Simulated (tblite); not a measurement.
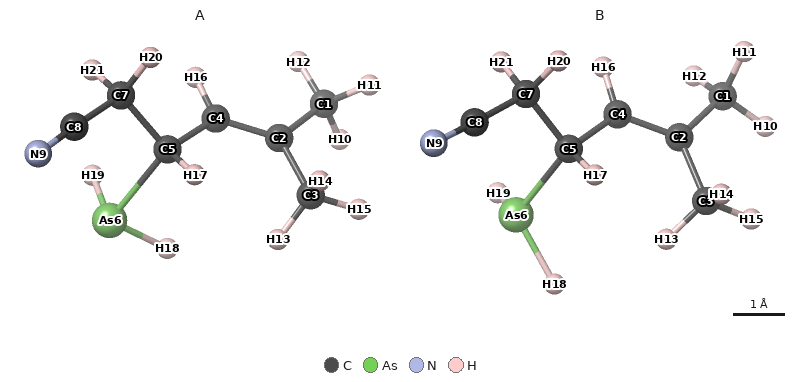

Two geometries of C7H12AsN, drawn at one scale. One is the start of a relaxation, the other its converged end. A ball-and-stick model, seen at a tilt.

Theory: GFN2-xTB geometry optimisation, gas phase (tblite). 

### Which one is relaxed?

Structure A is the relaxed one. The energy falls by 130.5 kJ/mol in 103 geometry steps. H18 moves most after the best rigid fit: 1.03 Å. Largest moves by element: H 1.03 Å, C 0.24 Å, N 0.22 Å, As 0.22 Å. Some distances before and after: As6–H18 1.568 → 1.504 Å, C5–As6 1.959 → 2.023 Å, C7–C8 1.479 → 1.439 Å, C1–H11 1.128 → 1.090 Å. Bond angles that change, for instance: H18–As6–H19 112.9° → 88.6°, C5–As6–H19 114.8° → 93.1°, C5–As6–H18 108.1° → 93.5°. Among other motions, groups turn about C1–C2 by about 45°.

Timing: the GFN2-xTB geometry optimisation behind this (21 atoms in its input) took 1.5 s of wall time on one thread of Arm Neoverse N1, with a peak memory of 0.18 GiB. The host was shared with other jobs, which can slow a run.
